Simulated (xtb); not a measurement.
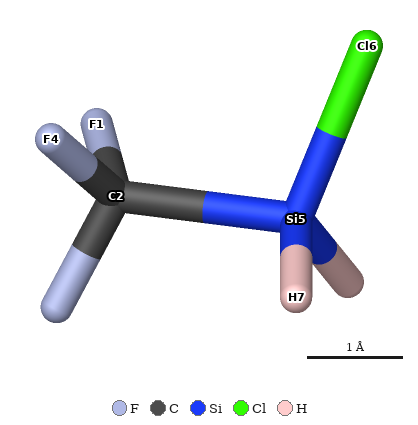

The structure (stick view, seen at a tilt; atoms are numbered from 1 in the order of the input). Bond lengths as drawn: Cl–Si 1.98 Å, C–F 1.35 Å, C–Si 1.96 Å and H–Si 1.46 Å.

**Energy and gradient calculation, with input and output: CH2ClF3Si**

CH2ClF3Si, SMILES FC(F)(F)[SiH2]Cl, computed with GFN2-xTB (xtb 6.7.1).

The geometry was optimised with GFN2-xTB.

**The input (mol.xyz)**
```
8
start
F      0.30800    -0.66093     1.75585
C      0.64562    -0.52944     0.45722
F      0.82972    -1.78211    -0.00640
F      1.86028     0.05477     0.44169
Si    -0.68711     0.45873    -0.58046
Cl    -0.82783     2.25241     0.25734
H     -0.13680     0.48757    -1.92820
H     -1.89959    -0.33820    -0.45284
```

Launched with:
```bash
xtb mol.xyz --grad --json --gfn 2 -P 1 > xtb.out 2> xtb.err
```

**What the program printed**
```
* xtb version 6.7.1
   ID    Z sym.   atoms
    1    9 F      1, 3, 4
    2    6 C      2
    3   14 Si     5
    4   17 Cl     6
    5    1 H      7, 8

           -------------------------------------------------
          |                Calculation Setup                |
           -------------------------------------------------

          program call               : xtb mol.xyz --grad --json --gfn 2 -P 1
          coordinate file            : mol.xyz
          omp threads                :                     1

           -------------------------------------------------
          |                 G F N 2 - x T B                 |
           -------------------------------------------------

      * Hamiltonian:
        H0-scaling (s, p, d)           1.850000    2.230000    2.230000
        zeta-weighting                 0.500000
      * Dispersion:
        s8                             2.700000
        a1                             0.520000
        a2                             5.000000
        s9                             5.000000
      * Repulsion:
        kExp                           1.500000    1.000000
        rExp                           1.000000
      * Coulomb:
        alpha                          2.000000
        third order                    shell-resolved
        anisotropic                    true
        a3                             3.000000
        a5                             4.000000
        cn-shift                       1.200000
        cn-exp                         4.000000
        max-rad                        5.000000

          ...................................................
          :                      SETUP                      :
          :.................................................:
          :  # basis functions                  38          :
          :  # atomic orbitals                  36          :
          :  # shells                           16          :
          :  # electrons                        38          :
          :  max. iterations                   250          :
          :  Hamiltonian                  GFN2-xTB          :
          :  restarted?                      false          :
          :  GBSA solvation                  false          :
          :  PC potential                    false          :
          :  electronic temp.          300.0000000     K    :
          :  accuracy                    1.0000000          :
          :  -> integral cutoff          0.2500000E+02      :
          :  -> integral neglect         0.1000000E-07      :
          :  -> SCF convergence          0.1000000E-05 Eh   :
          :  -> wf. convergence          0.1000000E-03 e    :
          :  Broyden damping             0.4000000          :
          :  net charge                          0          :
          :  unpaired electrons                  0          :
          ...................................................

 iter      E             dE          RMSdq      gap      omega  full diag
   1    -23.6658728 -0.236659E+02  0.695E+00    5.85       0.0  T
   2    -23.7475687 -0.816959E-01  0.461E+00    5.13       1.0  T
   3    -23.7511256 -0.355690E-02  0.284E+00    5.56       1.0  T
   4    -23.7504073  0.718311E-03  0.847E-01    5.54       1.0  T
   5    -23.7514586 -0.105129E-02  0.622E-01    5.76       1.0  T
   6    -23.7522031 -0.744482E-03  0.151E-01    5.65       1.0  T
   7    -23.7522904 -0.873670E-04  0.842E-02    5.60       1.0  T
   8    -23.7522973 -0.687829E-05  0.122E-02    5.61       2.9  T
   9    -23.7522975 -0.178435E-06  0.981E-03    5.61       3.6  T
  10    -23.7522975 -0.308351E-07  0.765E-03    5.61       4.6  T
  11    -23.7522977 -0.155000E-06  0.288E-03    5.61      12.3  T
  12    -23.7522977 -0.276415E-07  0.891E-04    5.61      39.7  T
  13    -23.7522977 -0.223741E-08  0.514E-04    5.61      68.8  T

   *** convergence criteria satisfied after 13 iterations ***

         #    Occupation            Energy/Eh            Energy/eV
      -------------------------------------------------------------
         1        2.0000           -1.0922210             -29.7208
       ...           ...                  ...                  ...
        13        2.0000           -0.5229510             -14.2302
        14        2.0000           -0.5228612             -14.2278
        15        2.0000           -0.5013572             -13.6426
        16        2.0000           -0.4980876             -13.5537
        17        2.0000           -0.4821421             -13.1198
        18        2.0000           -0.4672348             -12.7141
        19        2.0000           -0.4455802             -12.1249 (HOMO)
        20                         -0.2395560              -6.5187 (LUMO)
        21                         -0.2350792              -6.3968
        22                         -0.2073902              -5.6434
        23                         -0.1204842              -3.2785
        24                         -0.1037806              -2.8240
       ...                                ...                  ...
        36                          0.7220359              19.6476
      -------------------------------------------------------------
                  HL-Gap            0.2060242 Eh            5.6062 eV
             Fermi-level           -0.3425681 Eh           -9.3218 eV

 SCC (total)                   0 d,  0 h,  0 min,  0.005 sec
 SCC setup                      ...        0 min,  0.000 sec (  1.242%)
 Dispersion                     ...        0 min,  0.000 sec (  0.490%)
 classical contributions        ...        0 min,  0.000 sec (  0.211%)
 integral evaluation            ...        0 min,  0.001 sec ( 17.760%)
 iterations                     ...        0 min,  0.003 sec ( 50.660%)
 molecular gradient             ...        0 min,  0.001 sec ( 28.603%)
 printout                       ...        0 min,  0.000 sec (  0.887%)

         :::::::::::::::::::::::::::::::::::::::::::::::::::::
         ::                     SUMMARY                     ::
         :::::::::::::::::::::::::::::::::::::::::::::::::::::
         :: total energy             -23.685965349901 Eh    ::
         :: gradient norm              0.000778109920 Eh/a0 ::
         :: HOMO-LUMO gap              5.606203426424 eV    ::
         ::.................................................::
         :: SCC energy               -23.752294698930 Eh    ::
         :: -> isotropic ES            0.057549682789 Eh    ::
         :: -> anisotropic ES         -0.000634532880 Eh    ::
         :: -> anisotropic XC         -0.019417925391 Eh    ::
         :: -> dispersion             -0.005116355038 Eh    ::
         :: repulsion energy           0.066329349029 Eh    ::
         :: add. restraining           0.000000000000 Eh    ::
         :: total charge              -0.000000000000 e     ::
         :::::::::::::::::::::::::::::::::::::::::::::::::::::

           -------------------------------------------------
          |                Property Printout                |
           -------------------------------------------------

    * Orbital Energies and Occupations

         #    Occupation            Energy/Eh            Energy/eV
      -------------------------------------------------------------
         1        2.0000           -1.0922210             -29.7208
       ...           ...                  ...                  ...
         7        2.0000           -0.6074372             -16.5292
         8        2.0000           -0.6073276             -16.5262
         9        2.0000           -0.5841291             -15.8950
        10        2.0000           -0.5373477             -14.6220
        11        2.0000           -0.5372432             -14.6191
        12        2.0000           -0.5236628             -14.2496
        13        2.0000           -0.5229510             -14.2302
        14        2.0000           -0.5228612             -14.2278
        15        2.0000           -0.5013572             -13.6426
        16        2.0000           -0.4980876             -13.5537
        17        2.0000           -0.4821421             -13.1198
        18        2.0000           -0.4672348             -12.7141
        19        2.0000           -0.4455802             -12.1249 (HOMO)
        20                         -0.2395560              -6.5187 (LUMO)
        21                         -0.2350792              -6.3968
        22                         -0.2073902              -5.6434
        23                         -0.1204842              -3.2785
        24                         -0.1037806              -2.8240
        25                         -0.0507719              -1.3816
        26                         -0.0185890              -0.5058
        27                         -0.0184979              -0.5034
        28                         -0.0067880              -0.1847
        29                         -0.0052746              -0.1435
        30                          0.0949543               2.5838
       ...                                ...                  ...
        36                          0.7220359              19.6476
      -------------------------------------------------------------
                  HL-Gap            0.2060242 Eh            5.6062 eV
             Fermi-level           -0.3425681 Eh           -9.3218 eV

     #   Z          covCN         q      C6AA      α(0)
     1   9 F        0.793    -0.224    11.481     4.003
     2   6 C        3.214     0.351    20.550     7.376
     3   9 F        0.794    -0.227    11.513     4.008
     4   9 F        0.793    -0.223    11.480     4.002
     5  14 Si       3.521     0.480   100.348    19.342
     6  17 Cl       0.805    -0.117   102.692    15.502
     7   1 H        0.920    -0.020     3.425     2.894
     8   1 H        0.920    -0.020     3.428     2.895

 Mol. C6AA /au·bohr⁶  :       1440.730830
 Mol. C8AA /au·bohr⁸  :      51108.588406
 Mol. α(0) /au        :         60.022816

Wiberg/Mayer (AO) data.
largest (>0.10) Wiberg bond orders for each atom

 ---------------------------------------------------------------------------
     #   Z sym  total        # sym  WBO       # sym  WBO       # sym  WBO
 ---------------------------------------------------------------------------
     1   9 F    1.065 --     2 C    0.960
     2   6 C    3.714 --     3 F    0.961     4 F    0.961     1 F    0.960
                             5 Si   0.734
     3   9 F    1.060 --     2 C    0.961
     4   9 F    1.065 --     2 C    0.961
     5  14 Si   3.846 --     6 Cl   1.287     7 H    0.890     8 H    0.890
                             2 C    0.734
     6  17 Cl   1.399 --     5 Si   1.287
     7   1 H    1.000 --     5 Si   0.890
     8   1 H    1.000 --     5 Si   0.890
 ---------------------------------------------------------------------------

Topologies differ in total number of bonds
Writing topology from bond orders to xtbtopo.mol

molecular dipole:
                 x           y           z       tot (Debye)
 q only:       -1.206       0.580      -1.117
   full:       -1.023       0.546      -0.918       3.759
molecular quadrupole (traceless):
                xx          xy          yy          xz          yz          zz
 q only:        0.612       1.573      -2.011      -0.031      -0.072       1.399
  q+dip:        0.748       2.040      -2.281      -0.560      -0.098       1.533
   full:        0.841       1.285      -2.173       0.165      -0.456       1.332

           -------------------------------------------------
          | TOTAL ENERGY              -23.685965349901 Eh   |
          | GRADIENT NORM               0.000778109920 Eh/α |
          | HOMO-LUMO GAP               5.606203426424 eV   |
           -------------------------------------------------

------------------------------------------------------------------------
------------------------------------------------------------------------
 total:
 *  cpu-time:     0 d,  0 h,  0 min,  0.011 sec
 * ratio c/w:     1.000 speedup
 SCF:
 *  cpu-time:     0 d,  0 h,  0 min,  0.005 sec
 * ratio c/w:     1.000 speedup
```

**Standard error**
```
normal termination of xtb
```

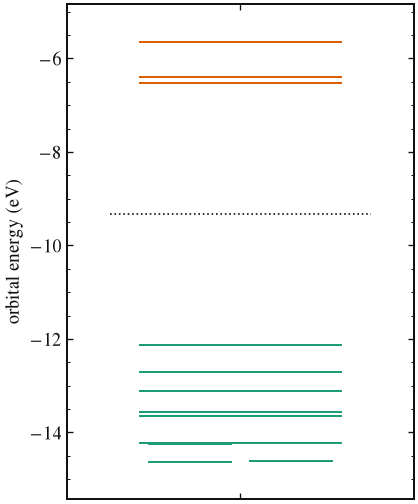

Orbital energies near the frontier; the dotted line parts filled from empty levels, and levels within 0.02 eV of each other stand side by side. Highest filled −12.12 eV, lowest empty −6.52 eV, 5.60 eV apart.

**Summary**

```json
{"quantity": "outcome", "value": "converged"}
{"quantity": "electrons treated", "value": "38"}
{"quantity": "total energy", "value": "−23.685965 hartree"}
{"quantity": "dispersion energy", "value": "−0.005116 hartree"}
{"quantity": "basis functions", "value": "38"}
{"quantity": "largest force", "value": "0.021 eV/Å"}
{"quantity": "HOMO", "value": "−12.12 eV"}
{"quantity": "LUMO", "value": "−6.52 eV"}
{"quantity": "dipole moment", "value": "3.76 D"}
{"quantity": "hardware", "value": "1 thread of Intel Xeon (Granite Rapids), 64 GiB of memory available, shared host"}
{"quantity": "peak memory", "value": "0.07 GiB"}
```
